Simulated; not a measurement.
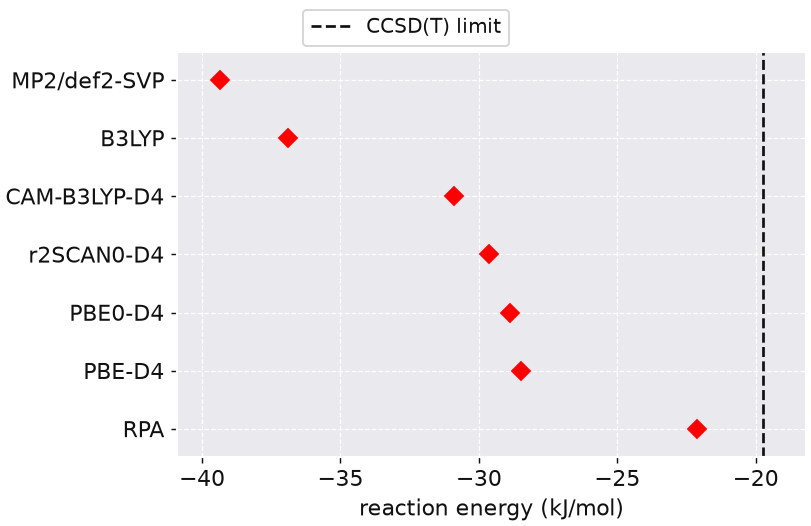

Electronic reaction energy of C₃H₂F₆ (FC(F)C(F)C(F)(F)F) + H₂O (O) → CH₂F₂O (OC(F)F) + C₂H₂F₄ (FCC(F)(F)F) (SMILES in brackets) at several levels (functionals in def2-TZVPP unless a basis is named), isolated molecules at PBE0-D4 triple-zeta geometries, minima by their frequencies, no zero-point or thermal terms. The line is frozen-core CCSD(T) at the basis limit (MP2 extrapolated from triple and quadruple zeta, plus CCSD(T) less MP2 in a smaller set). RPA holds a correlation term that converges slowly with the basis, so part of the distance to the limit is basis error. No dispersion term is added to B3LYP. The distance of MP2/def2-SVP to the limit includes basis error. The limit lies 4.6 kJ/mol from CCSD(T)/def2-TZVPP, so the line itself is uncertain by a part of that.

Q: What range do the values span, the line included?

A: From −39.3 kJ/mol (MP2/def2-SVP) to −19.7 kJ/mol (CCSD(T) limit).

Q: What do zero-point energy and temperature add?

A: Zero-point change 7.7 kJ/mol; at 298.15 K and 1 bar the CCSD(T) limit plus thermal terms gives an enthalpy of reaction of −16.5 and a free energy of −22.4 kJ/mol (harmonic PBE0-D4 modes, ideal gas).

Known limits of this run: one conformer of each flexible molecule.
